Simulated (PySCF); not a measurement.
Input

```
{"job": {"kind": "nmr", "xc": "PBE0", "basis": "pcSseg-1"}, "charge": 0, "multiplicity": 1}
C      2.015826     1.295110    -0.049693
Si     1.364043    -0.457883     0.108815
C     -0.014836    -0.619030     1.414899
Si    -1.252026    -0.656571    -0.018736
C     -2.067119     1.038040    -0.246660
Cl    -3.049807     1.428171     1.201500
C      0.142416    -0.917363    -1.285936
H      2.573099     1.589866     0.853045
H      1.187110     2.008242    -0.181917
H      2.688399     1.390630    -0.916194
H      2.501955    -1.417728     0.276766
H     -0.143069     0.190666     2.148562
H      0.026844    -1.576841     1.958369
H     -2.327779    -1.693666     0.032714
H     -1.318355     1.835288    -0.365711
H     -2.730280     1.063823    -1.124007
H      0.233481    -1.975216    -1.583690
H      0.144946    -0.302970    -2.198732
```

Run with:

```sh
OMP_NUM_THREADS=1 python probes_run.py task.json out
```

Geometry: PBE0-D3(BJ)/def2-SVP.

Level of theory: PySCF 2.14.0, PBE0/pcSseg-1, SCF density, gas phase, non-relativistic.

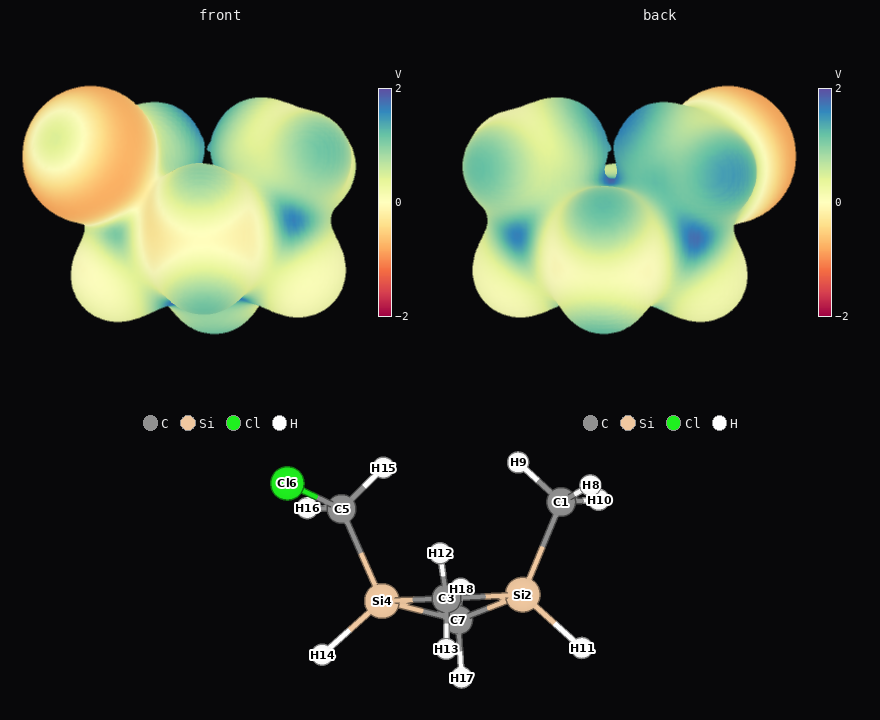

C₄H₁₁ClSi₂. The electrostatic potential painted on the density surface at 0.004 e/bohr³, seen from the front and from behind; red is negative and blue positive. The bare structure is drawn below in the same view.

Question: Describe the electrostatic potential map.

Answer: The most negative region (about −0.8 V) lies over Cl6, the most positive (about +1.8 V) over Si2 and Si4. Cl6 shows a σ-hole: about +0.4 V at the tip opposite its bond, against about −0.7 V on its flanks.

Question: How polar is the molecule by this calculation?

Answer: Its dipole moment is 2.11 D.

The PBE0/pcSseg-1 NMR shielding run behind this (18 atoms in its input) needed 30 s on one thread of Arm Neoverse V2, with a peak memory of 1 GiB. The host was shared with other jobs, which can slow a run.
